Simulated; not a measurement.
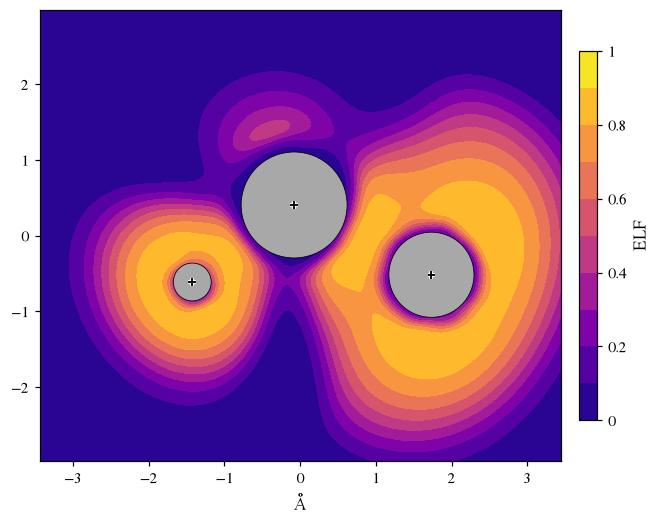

The electron localisation function on a plane through atoms (crosses mark nuclei in the plane; grey discs cover the cores).

All numbers below come from isolated molecule in a Gaussian basis; Kohn-Sham density functional theory, functional PBE0.

Candidates:
A. CHPSi
B. FH2SSi (charge −1)
C. C4H6Al (charge +1)

**Which system is this?**

Candidate B: FH2SSi on the plane of atoms F1, Si3 and S2, which holds F, S and Si. Si–F (1.69 Å): the ELF peaks at about 0.85 in the valence shell of F, 0.6 Å from its nucleus, and is about 0.55 at the midpoint. Si–S (2.03 Å): the ELF peaks at about 0.85 between the atoms, as expected for localised, covalent bonding.

Cost: 3 timed runs behind this (inputs of 4 to 11 atoms) took 8.1 to 23 s of wall time each, on 1 to 2 threads of AMD EPYC (Zen 3). The hosts were shared, so the times are rough. The program was a development build.
